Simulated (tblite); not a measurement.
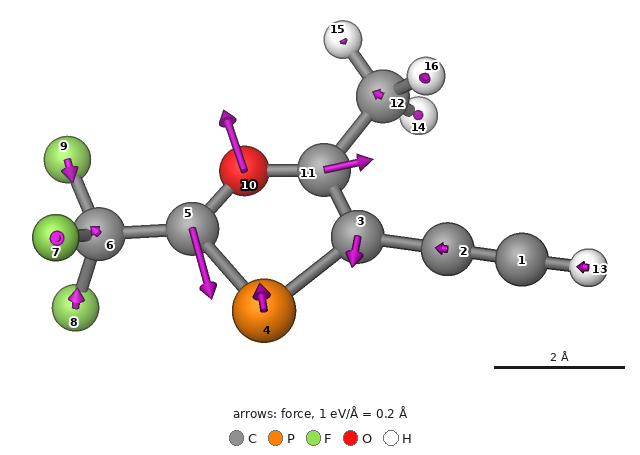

Starting geometry of C₇H₄F₃OP with the computed forces as purple arrows. The picture is a ball-and-stick view, seen at a tilt.

These are results of GFN2-xTB geometry optimisation, gas phase in tblite 0.8.0, not measurements. 

Q: What follows when this structure is relaxed?

A: It isn't relaxed: the largest force vector, on C5, is 6.52 eV/Å. The final displacements follow the starting forces only in part (cosine between the two patterns 0.44). The atom that moves furthest after the best rigid fit is H13 (0.26 Å). By element the largest moves are H 0.26 Å, F 0.20 Å, C 0.19 Å, O 0.16 Å, P 0.10 Å. Near-neighbour distances that change, for instance: P4–C5 1.941 → 1.716 Å, C3–P4 1.878 → 1.781 Å, C5–O10 1.255 → 1.349 Å, O10–C11 1.254 → 1.333 Å. Among the angles between lasting bonds that change: C5–O10–C11 125.6° → 111.3°, P4–C5–O10 103.8° → 116.5°, C6–C5–O10 128.2° → 116.9°. The energy falls by 1.559 eV in 45 geometry steps. Cost: 0.4 s on 1 thread of Arm Neoverse V1 (shared host).
